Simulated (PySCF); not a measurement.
**NMR shielding calculation, with input and output: C₈H₁₄O₂**

The run: NMR shielding calculation of C₈H₁₄O₂. Method and program: GIAO B97-2/pcSseg-1 NMR shielding, non-relativistic, IEF-PCM dimethylsulfoxide (PySCF 2.14.0).

The geometry comes from this level: GFN2-xTB. Figures and captions count atoms from 1; the log counts them from 0 in places.

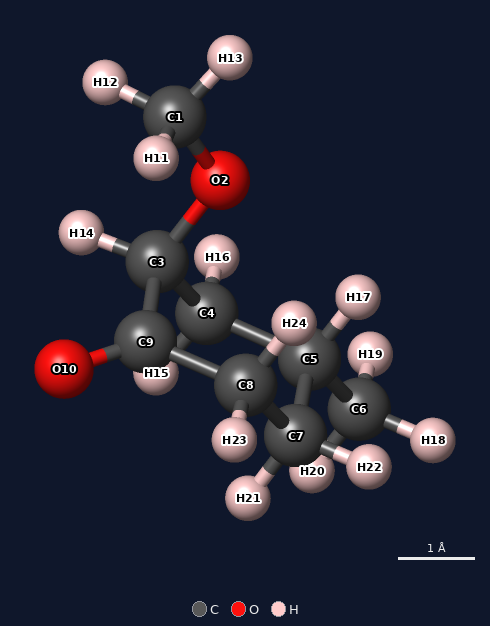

Figure 1. The structure as given in the input (ball-and-stick view, seen at an oblique angle; atoms are numbered from 1 in the order of the input).

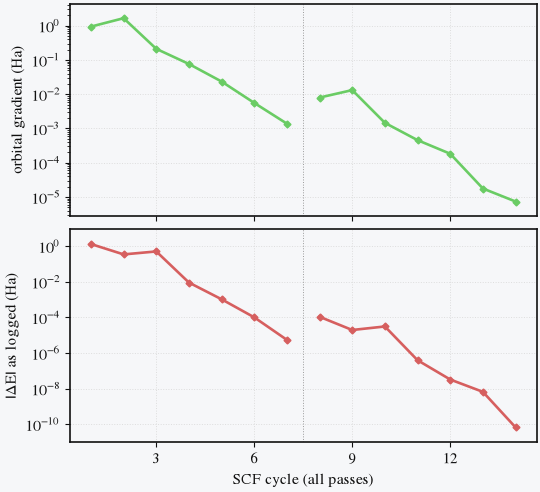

Figure 2. Convergence of the self-consistent field: orbital gradient and size of the energy change against the SCF cycle. The dotted line marks the change from a coarse to the final integration grid. The first 7 cycles use a coarse grid, the final grid takes over at cycle 8, and the field converges after 14 cycles in all.

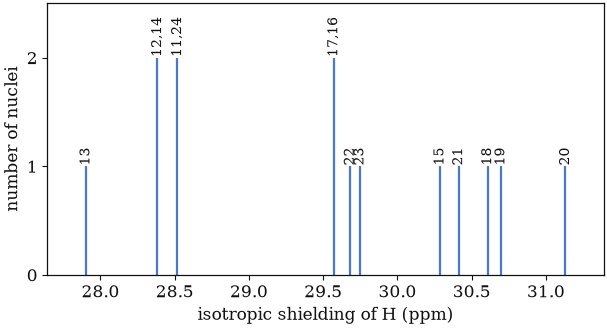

Figure 3. Isotropic shieldings of the hydrogen nuclei in this fixed geometry, labelled by atom number; shielding grows to the right, so chemical shift grows to the left. The least shielded is H13 (27.9 ppm), the most shielded H20 (31.1 ppm).

The input that produced these results follows, with the program's output.

### The input
```
{"job": {"xc": "B97-2", "basis": "pcSseg-1", "solvent": "dimethylsulfoxide", "kind": "nmr", "pop": false}, "charge": 0, "multiplicity": 1}
C      3.011512     0.341162    -0.528745
O      1.631098     0.578855    -0.643271
C      0.973887     0.680645     0.606378
C     -0.454225     1.180549     0.359235
C     -1.243310     0.178194    -0.484467
C     -2.657259     0.690303    -0.744327
C     -1.277170    -1.177372     0.220574
C      0.143282    -1.694406     0.480960
C      0.871004    -0.673339     1.309132
O      1.279713    -0.859807     2.427032
H      3.221013    -0.603481    -0.013137
H      3.508169     1.153013     0.016270
H      3.400414     0.295613    -1.544255
H      1.517746     1.382389     1.260178
H     -0.944979     1.330467     1.323330
H     -0.400098     2.140328    -0.156686
H     -0.723446     0.064673    -1.440494
H     -3.211060    -0.015453    -1.358804
H     -2.628327     1.645991    -1.261634
H     -3.193080     0.823183     0.193308
H     -1.805171    -1.081788     1.172773
H     -1.816787    -1.903447    -0.390615
H      0.123138    -2.653549     0.999771
H      0.662201    -1.802955    -0.473406
```

The first line tells a small driver script what to run in PySCF; the rest is the geometry in Å.

Run as:
```bash
OMP_NUM_THREADS=1 python <driver script> task.json out
```

### What the program printed
```
coarse grid: 19544 points
cycle   1  E = -463.2647231309  dE =  1.322e+00  |g| = 9.401e-01  |ddm| = 4.292e+00
cycle   2  E = -462.9190197473  dE =  3.457e-01  |g| = 1.653e+00  |ddm| = 2.085e+00
cycle   3  E = -463.4263505894  dE = -5.073e-01  |g| = 2.111e-01  |ddm| = 1.494e+00
cycle   4  E = -463.4354131273  dE = -9.063e-03  |g| = 7.631e-02  |ddm| = 2.252e-01
cycle   5  E = -463.4364570676  dE = -1.044e-03  |g| = 2.345e-02  |ddm| = 7.116e-02
cycle   6  E = -463.4365580057  dE = -1.009e-04  |g| = 5.577e-03  |ddm| = 2.092e-02
cycle   7  E = -463.4365634847  dE = -5.479e-06  |g| = 1.383e-03  |ddm| = 4.775e-03
final grid: 187288 points
cycle   8  E = -463.5124521552  dE = -1.084e-04  |g| = 7.991e-03  |ddm| = 4.542e-02
cycle   9  E = -463.5124324892  dE =  1.967e-05  |g| = 1.320e-02  |ddm| = 1.632e-02
cycle  10  E = -463.5124635241  dE = -3.103e-05  |g| = 1.461e-03  |ddm| = 9.908e-03
cycle  11  E = -463.5124639188  dE = -3.946e-07  |g| = 4.570e-04  |ddm| = 1.274e-03
cycle  12  E = -463.5124639514  dE = -3.260e-08  |g| = 1.833e-04  |ddm| = 4.802e-04
cycle  13  E = -463.5124639580  dE = -6.616e-09  |g| = 1.775e-05  |ddm| = 1.708e-04
cycle  14  E = -463.5124639580  dE = -6.730e-11  |g| = 7.409e-06  |ddm| = 2.172e-05
converged SCF energy = -463.5124639580

GIAO shielding tensors (ppm)
atom      isotropic    diamagn.    paramagn.     s11        s22        s33       span
  0 C      127.027     243.141    -116.113     95.550    103.041    182.491     86.941
  1 O      283.947     401.248    -117.301    236.903    282.892    332.045     95.142
  2 C       98.756     249.413    -150.657     84.200     93.784    118.284     34.084
  3 C      139.333     249.457    -110.124    123.117    135.065    159.817     36.700
  4 C      155.599     247.020     -91.421    146.112    156.982    163.702     17.590
  5 C      163.909     245.146     -81.237    150.086    153.277    188.364     38.277
  6 C      145.215     249.647    -104.432    124.380    142.780    168.485     44.106
  7 C      145.047     251.110    -106.063    123.936    145.689    165.516     41.581
  8 C      -38.979     253.345    -292.324   -118.838    -99.834    101.734    220.572
  9 O     -288.668     401.518    -690.186   -832.749   -356.342    323.086   1155.834
 10 H       28.510      29.009      -0.499     24.162     26.768     34.601     10.439
 11 H       28.361      28.012       0.349     24.655     25.488     34.939     10.283
 12 H       27.901      28.257      -0.356     23.638     25.267     34.798     11.160
 13 H       28.407      33.534      -5.127     25.563     27.752     31.906      6.344
 14 H       30.286      32.785      -2.499     26.613     29.737     34.507      7.894
 15 H       29.572      32.505      -2.934     24.795     29.032     34.888     10.093
 16 H       29.569      33.647      -4.078     25.559     29.822     33.326      7.767
 17 H       30.607      28.581       2.026     26.130     28.151     37.539     11.409
 18 H       30.696      28.961       1.735     26.089     28.397     37.602     11.513
 19 H       31.131      29.372       1.759     27.339     29.177     36.877      9.539
 20 H       30.411      32.195      -1.784     26.243     30.188     34.803      8.560
 21 H       29.681      31.224      -1.543     24.636     28.821     35.587     10.951
 22 H       29.747      30.274      -0.527     25.546     28.081     35.613     10.067
 23 H       28.526      31.915      -3.389     24.790     29.080     31.710      6.921
```

### Summary

| quantity | value |
| --- | --- |
| outcome | converged |
| total energy | −463.512464 hartree |
| HOMO | −6.64 eV |
| LUMO | −0.71 eV |
| dipole moment | 2.53 D |
| isotropic shielding, C | −39.0 to 163.9 ppm |
| isotropic shielding, O | −288.7 to 283.9 ppm |
| isotropic shielding, H | 27.9 to 31.1 ppm |
| hardware | 1 CPU thread, shared host |
| wall time | 46 s |
| peak memory | 1.3 GiB |

Hardware: one thread of AMD EPYC 7B13. The machine was shared with other jobs.
